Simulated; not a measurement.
# Gate voltage at the highest density: 1T-HfS2 under 1T-SnS2, AA'

A layer charged from two gates alike needs a voltage that grows with the carrier density; the slope is e over the total capacitance.

How it was computed: unnamed code, plane waves with PAW datasets (the program's set soft_2), PBE-D3(BJ); isolated slab, charged sheets 5 Å from the outer atoms behind model barriers, atoms held, Fermi-Dirac smearing of 0.02585 eV. The voltage is that of the gates (their mean) against the layer's Fermi level, from the uncharged case, which has a gap of 1.24 eV.

| run | added electrons (10¹³ per cm²) | gate voltage (V) |
| --- | --- | --- |
| run 1 | −1.00 | −1.05 |
| run 2 | −2.00 | −1.48 |
| run 3 | −4.00 | −2.26 |
| run 4 | −7.00 | −3.40 |
| run 5 | −11.00 | ? |

**Question.** What value belongs in the row marked “?”, and how far can the other rows tell?

A least-squares line through the 4 rows shown has slope 0.3898 and intercept −0.6832; no row lies more than 0.02 V off it. The capacitance is 1.602/0.3898 = 4.11 µF/cm², against 3.54 µF/cm² for plates 5 Å apart in vacuum on both sides; it is the larger, as where the added charge has its centre outside the outer atoms (not examined here). The intercept is mostly the shift of the Fermi level from inside the gap to the band edge. At −11.00 it gives 0.3898 × (−11.00) + (−0.6832) = −4.97 V, beyond the rows fitted. Rounding and scatter of the rows alone allow about ±0.057 V there.

The run itself gives −4.90 V: a miss of +0.07 V, or 1.4 % of the value. The capacitance rises a little towards the highest density.

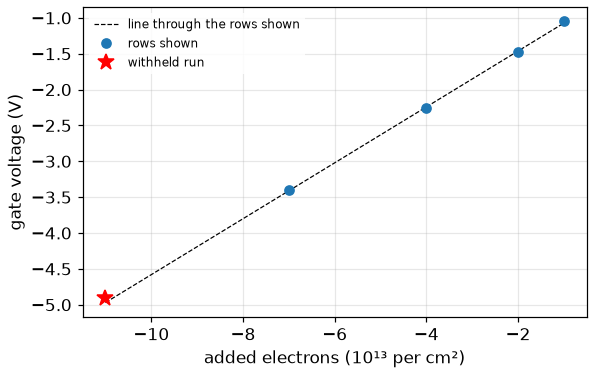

The fit and the withheld run.

Caveats: The gates are model sheets, not atoms, and low densities sample few k-points. Spin-orbit coupling is left out, which changes the bands of elements this heavy.

Measured cost of this study's runs, whether or not they are used above (PBE-D3(BJ), HfSnS4, 6 atoms, cutoff 420 eV), all on 4 threads of Arm Neoverse V1, shared host:

| run | charge | k-mesh | wall time |
| --- | --- | --- | --- |
| cell relaxation | 0 | 12×12×1 | 2 min |
| SCF, bands and DOS | 0 | 48×48×1 | 4.1 min |
| SCF | +0.011464 | 48×48×1 | 4.5 min |
| SCF | +0.02293 | 48×48×1 | 4.2 min |
| SCF | +0.04586 | 48×48×1 | 4.3 min |
| SCF | +0.080254 | 48×48×1 | 4.3 min |
| SCF | +0.126114 | 48×48×1 | 4.7 min |
| SCF, bands and DOS | -0.02293 | 48×48×1 | 4.9 min |
| SCF, bands and DOS | -0.06879 | 48×48×1 | 4.7 min |
